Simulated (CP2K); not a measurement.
# PM3 run of C3H8O2 (2-methoxyethanol)

What is the energy change on altering one bond length of C3H8O2 (2-methoxyethanol) at PM3? 

The calculation is run with CP2K 2026.2.

3 further runs of the same task are left out: 3 that didn't finish.

## (1) Starting point

The species is C3H8O2 (13 atoms), meant as a singlet with charge 0. SMILES: `COCCO`. Geometry: relaxed at PBE0-D4/def2-TZVP. This is a higher conformer, about 14 kJ/mol above the lowest found by a separate search.

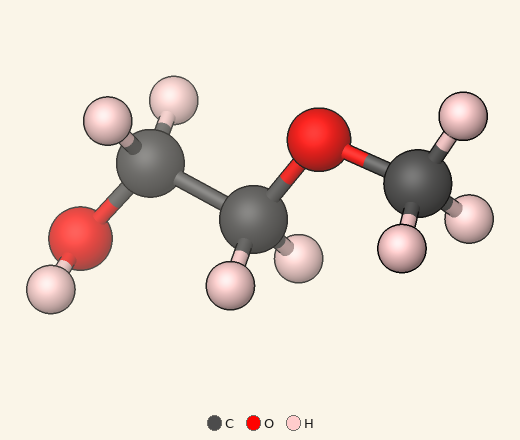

The structure, seen from a chosen angle (carbon dark grey, oxygen red, hydrogen pink).

## (2) The energy at PM3

Input file molecule.xyz:

```xyz
13

C      1.500200     1.121600     0.970800
O      0.162300     0.848100     0.662000
C      0.024000    -0.208700    -0.245700
C     -1.449900    -0.403900    -0.532700
O     -1.668200    -1.449700    -1.452500
H      1.513200     1.951300     1.677800
H      1.992500     0.253600     1.431600
H      2.070300     1.406800     0.075800
H      0.451300    -1.136400     0.173800
H      0.558800     0.001400    -1.184200
H     -1.986600    -0.567200     0.410500
H     -1.854700     0.501700    -0.988300
H     -1.427800    -2.279900    -1.033700
```

Input file calc.inp:

```
&FORCE_EVAL
 METHOD QUICKSTEP
 &DFT
  CHARGE 0
  MULTIPLICITY 1
  &QS
   METHOD PM3
   EPS_DEFAULT 1.0E-10
   &SE
    &COULOMB
     CUTOFF [angstrom] 50
     RC_RANGE [angstrom] 0
    &END COULOMB
    &EXCHANGE
     CUTOFF [angstrom] 50
     RC_RANGE [angstrom] 0
    &END EXCHANGE
   &END SE
  &END QS
  &POISSON
   PERIODIC NONE
   POISSON_SOLVER ANALYTIC
  &END POISSON
  &SCF
   SCF_GUESS ATOMIC
   EPS_SCF 1.0E-07
   MAX_SCF 100
   ADDED_MOS 8
   &DIAGONALIZATION
    ALGORITHM STANDARD
   &END DIAGONALIZATION
   &MIXING
    METHOD DIRECT_P_MIXING
    ALPHA 0.4
   &END MIXING
  &END SCF
  &PRINT
   &MOMENTS
    PERIODIC F
    REFERENCE COM
    MAX_MOMENT 1
   &END MOMENTS
   &MO ON
    ENERGIES T
    OCCUPATION_NUMBERS T
    NDIGITS 6
    &EACH
     QS_SCF 0
    &END EACH
    ADD_LAST NUMERIC
   &END MO
   &HIRSHFELD OFF
   &END HIRSHFELD
  &END PRINT
 &END DFT
 &SUBSYS
  &CELL
   ABC [angstrom] 14.1 14.2 13.1
   PERIODIC NONE
  &END CELL
  &TOPOLOGY
   COORD_FILE_NAME molecule.xyz
   COORD_FILE_FORMAT XYZ
   &CENTER_COORDINATES
   &END CENTER_COORDINATES
  &END TOPOLOGY
 &END SUBSYS
&END FORCE_EVAL

&GLOBAL
 PROJECT_NAME calc
 RUN_TYPE ENERGY
 PRINT_LEVEL MEDIUM
&END GLOBAL
```

Command:

```console
$ OMP_NUM_THREADS=1 cp2k.psmp -i calc.inp > calc.out 2>&1
```

Standard output:

```text
CP2K| version string:                                       CP2K version 2026.2
[...]
 GLOBAL| Method name                                                        CP2K
[...]
 GLOBAL| Run type                                                         ENERGY
[...]
                             - Atoms:                                         13
[...]
                             - Spherical basis functions:                     28
[...]
 Number of electrons:                                                         32
[...]
     1 P_Mix/Diag. 0.40E+00    0.0     0.72350422       -30.5838489072 -3.06E+01
[...]
    17 DIIS/Diag.  0.51E-07    0.0     0.00000007       -39.1887799698 -2.70E-13
  *** SCF run converged in    17 steps ***
  Core-core repulsion energy [eV]:                           2608.67605330292508
  Core Hamiltonian energy [eV]:                             -1670.89250611650482
  Two-electron integral energy [eV]:                        -4008.32896363092004
  Electronic energy [eV]:                                   -3675.05698793196507
  Total energy [eV]:                                        -1066.38093462903976
  Atomic reference energy [eV]:                              1062.43250155912528
  Heat of formation [kcal/mol]:                               -91.05303688393175
[...]
 SE_DIPOLE| Moment [Debye]         -1.50534097       0.73442295      -0.92099243
 SE_DIPOLE| Derivative [a.u.]       0.00000000       0.00000000       0.00000000
 ENERGY| Total FORCE_EVAL ( QS ) energy [hartree]            -39.188779969825262
[...]
```

Run time: 0.8 s. Hardware: 1 thread of Intel Xeon 6975P-C (Granite Rapids), shared host; peak memory 0.24 GiB.

## (3) The distorted shape

Input file molecule.xyz:

```xyz
13

C      1.569347     1.649976     1.424629
O      0.231447     1.376476     1.115829
C      0.024000    -0.208700    -0.245700
C     -1.449900    -0.403900    -0.532700
O     -1.668200    -1.449700    -1.452500
H      1.582347     2.479676     2.131629
H      2.061647     0.781976     1.885429
H      2.139447     1.935176     0.529629
H      0.451300    -1.136400     0.173800
H      0.558800     0.001400    -1.184200
H     -1.986600    -0.567200     0.410500
H     -1.854700     0.501700    -0.988300
H     -1.427800    -2.279900    -1.033700
```

Input file mol.inp:

```
&GLOBAL
  PROJECT_NAME mol
  RUN_TYPE ENERGY
  PRINT_LEVEL MEDIUM
&END

&FORCE_EVAL
  METHOD QS
  &DFT
    &QS
      METHOD PM3
      EPS_DEFAULT 1.0E-10
      &SE
        &COULOMB
          CUTOFF [angstrom] 50
          RC_RANGE [angstrom] 0
        &END
        &EXCHANGE
          CUTOFF [angstrom] 50
          RC_RANGE [angstrom] 0
        &END
      &END
    &END
    &POISSON
      PERIODIC NONE
      POISSON_SOLVER ANALYTIC
    &END
    &SCF
      SCF_GUESS ATOMIC
      EPS_SCF 1.0E-07
      MAX_SCF 100
      ADDED_MOS 8
      &DIAGONALIZATION
        ALGORITHM STANDARD
      &END
      &MIXING
        METHOD DIRECT_P_MIXING
        ALPHA 0.4
      &END
    &END
    &PRINT
      &MOMENTS
        PERIODIC F
        REFERENCE COM
        MAX_MOMENT 1
      &END
      &MO ON
        ENERGIES T
        OCCUPATION_NUMBERS T
        NDIGITS 6
        &EACH
          QS_SCF 0
        &END
        ADD_LAST NUMERIC
      &END
      &HIRSHFELD OFF
      &END
    &END
  &END
  &SUBSYS
    &CELL
      ABC 14.1 14.8 13.6
      PERIODIC NONE
    &END
    &TOPOLOGY
      COORD_FILE_NAME molecule.xyz
      COORD_FILE_FORMAT XYZ
      &CENTER_COORDINATES
      &END
    &END
  &END
&END
```

Command:

```console
$ OMP_NUM_THREADS=1 cp2k.psmp -i mol.inp -o mol.out
```

Standard output:

```text
CP2K| version string:                                       CP2K version 2026.2
[...]
 GLOBAL| Method name                                                        CP2K
[...]
 GLOBAL| Run type                                                         ENERGY
[...]
                             - Atoms:                                         13
[...]
                             - Spherical basis functions:                     28
[...]
 Number of electrons:                                                         32
[...]
     1 P_Mix/Diag. 0.40E+00    0.0     0.73011443       -30.8626062310 -3.09E+01
[...]
    25 DIIS/Diag.  0.12E-06    0.0     0.00000009       -39.0719449031 -3.48E-13
  *** SCF run converged in    25 steps ***
  Core-core repulsion energy [eV]:                           2420.16580628816109
  Core Hamiltonian energy [eV]:                             -1664.78535639840356
  Two-electron integral energy [eV]:                        -3637.16428134101079
  Electronic energy [eV]:                                   -3483.36749706890851
  Total energy [eV]:                                        -1063.20169078074809
  Atomic reference energy [eV]:                              1062.43250155912528
  Heat of formation [kcal/mol]:                               -17.73792624238439
[...]
 SE_DIPOLE| Moment [Debye]         -1.28063586       1.67008676      -0.13145067
 SE_DIPOLE| Derivative [a.u.]       0.00000000       0.00000000       0.00000000
 ENERGY| Total FORCE_EVAL ( QS ) energy [hartree]            -39.071944903110129
[...]
```

Run time: 0.82 s. Hardware: 1 thread of Intel Xeon 6975P-C (Granite Rapids), shared host; peak memory 0.24 GiB.

## (4) What came out

At PM3:

| quantity | value |
| --- | --- |
| first shape: total energy | -39.18878 Eh |
| first shape: dipole moment | 1.91 D |
| first shape: HOMO energy | -10.74 eV |
| first shape: LUMO energy | 2.65 eV |
| first shape: HOMO–LUMO gap | 13.39 eV |
| first shape: heat of formation | -91.1 kcal/mol |
| distorted shape: total energy | -39.07194 Eh |
| distorted shape: dipole moment | 2.11 D |
| distorted shape: HOMO energy | -10.38 eV |
| distorted shape: LUMO energy | -1.03 eV |
| distorted shape: HOMO–LUMO gap | 9.36 eV |
| distorted shape: heat of formation | -17.7 kcal/mol |
| energy change with the O2–C3 bond stretched from 1.400 to 2.100 Å | 3.179 eV |

**Reading.** One bond (distorted shape) is far stretched, which a spin-restricted single reference describes badly. With the O2–C3 bond stretched from 1.400 to 2.100 Å the energy rises by 3.18 eV (307 kJ/mol). The first shape isn't relaxed at this level, so the change isn't measured from a minimum. A restricted reference can't describe the breaking bond well at this length.
